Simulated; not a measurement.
System: Rf⁺ (Z = 104, 103 electrons), configuration [Rn] 5f14 6d1 7s2 (high spin). It is put inside a hard spherical wall of varying radius. The calculation used the in-house radial solver at this level: scalar-relativistic Kohn-Sham, r2SCAN, spin-polarised, spherical densities, finite nucleus. Wanted, and plotted below: the outer orbital energies (spin up), on a scale that is linear within ±10 eV and logarithmic beyond.

The levels rise as the wall closes in: 6d↑ goes from −9.67 eV at 20 bohr to 75.8 eV at 2 bohr and passes zero between 3.5 and 3 bohr. On compression 6d↑ drops below 7s↑ between 4 and 3.5 bohr; the level of higher l rises less. The fastest to rise is 7p↑ (by 219.0 eV), the slowest 5f↑ (by 55.6 eV): the wall presses hardest on the most extended orbitals.

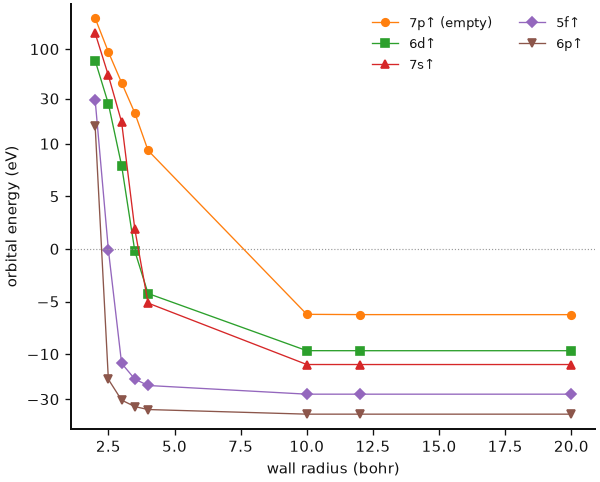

Time and hardware: 8 timed runs behind this needed 0.37 to 0.43 s of wall time each (median 0.4 s), on one thread (processor not recorded).
